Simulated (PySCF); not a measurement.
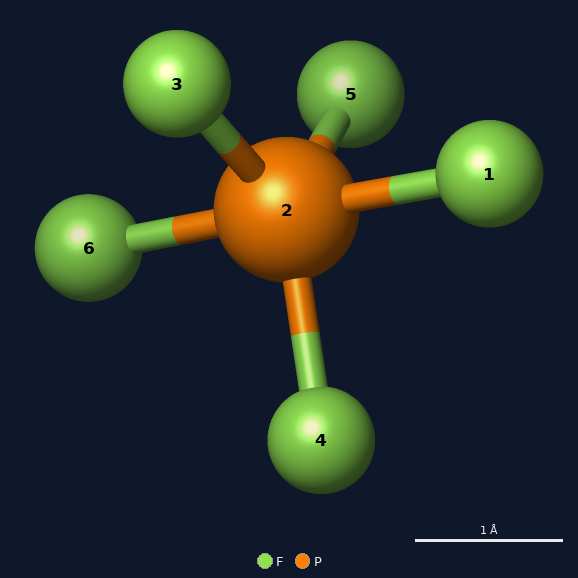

Geometry: a frame of a GFN2-xTB molecular-dynamics simulation, not a minimum.

Give these bond angles: F1–P2–F3, F1–P2–F4, F1–P2–F5, F1–P2–F6, F3–P2–F4, F3–P2–F5, F3–P2–F6, F4–P2–F5, F4–P2–F6, F5–P2–F6.

| angle | degrees |
| --- | --- |
| F1–P2–F3 | 90.3 |
| F1–P2–F4 | 88.4 |
| F1–P2–F5 | 94.4 |
| F1–P2–F6 | 179.1 |
| F3–P2–F4 | 122.5 |
| F3–P2–F5 | 115.2 |
| F3–P2–F6 | 90.5 |
| F4–P2–F5 | 122.2 |
| F4–P2–F6 | 90.8 |
| F5–P2–F6 | 85.6 |

Timing: the PBE0/pcSseg-1 NMR shielding run behind this (6 atoms in its input) took 16 s of wall time on one thread (processor not recorded).
